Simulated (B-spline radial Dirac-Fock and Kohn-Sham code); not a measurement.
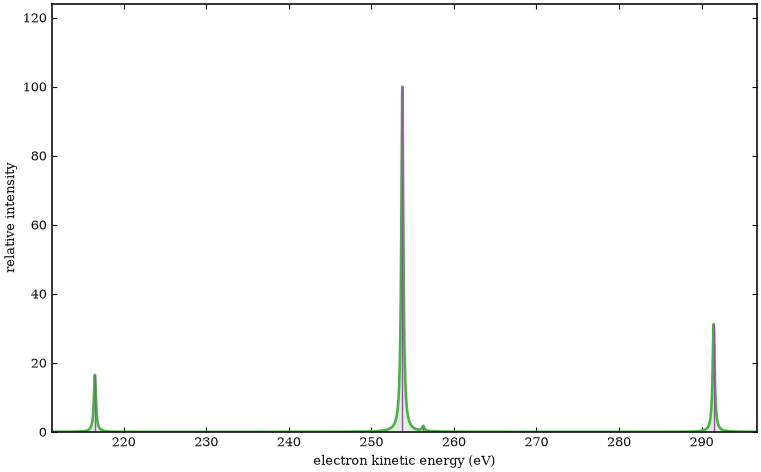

The Auger multiplet of an N4 hole with both final holes in O23, broadened by 0.30 eV full width. Kinetic energies count from the vacuum level; very weak lines are left out. Lines are named by their largest jj component, which in light atoms can differ from the customary names. It refers to Fr⁺ in the configuration [Rn], inside a Watson sphere of charge −1 and radius 1.6 Å that stands in for a crystal. Level of theory: Dirac–Fock ΔSCF energies in intermediate coupling of the two holes, Coulomb rates, valence shells as spectators; calculated with a radial B-spline solver.

Describe what the figure shows.

The strongest line is N4-O2O3 J=2 at 253.7 eV (67 % of the multiplet), followed by N4-O3O3 J=2 at 291.5 eV (21 %), N4-O2O2 J=0 at 216.5 eV (11 %), N4-O2O3 J=1 at 256.3 eV (0.95 %). The lines shown span 216.5 eV to 291.5 eV.
